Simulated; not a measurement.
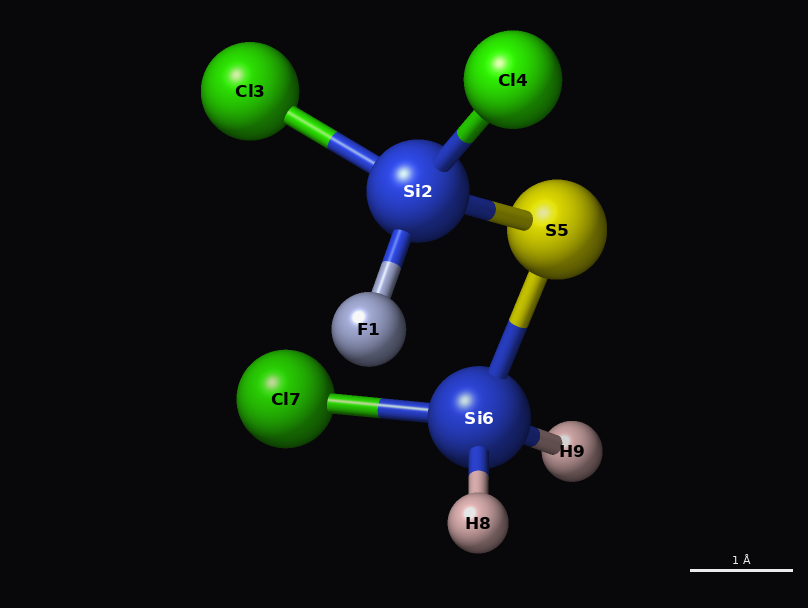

The view is orthographic, and the bar gives the scale. The geometry was computed by an optimisation with PBE0-D4/def2-TZVP. No frequency run is at hand to confirm it as a minimum.

Reconstruct the coordinates (Å) as seen: x to the right, y up, z towards the viewer, origin at the mean of the atomic positions.

```xyz
9
Cl3FH2SSi2
F   -0.66  -0.28   1.77
Si  -0.17   1.09   1.13
Cl  -1.83   2.07   0.50
Cl   0.76   2.18   2.54
S    1.19   0.71  -0.43
Si   0.43  -1.15  -1.18
Cl  -1.48  -0.96  -1.90
H    0.42  -2.18  -0.13
H    1.34  -1.48  -2.30
```

Run time: the PBE0-D4/def2-TZVP relaxation behind this needed 31 s (wall time) on one NVIDIA H100 GPU, with 2 threads of AMD EPYC 7R13. Shared host and GPU; development build.
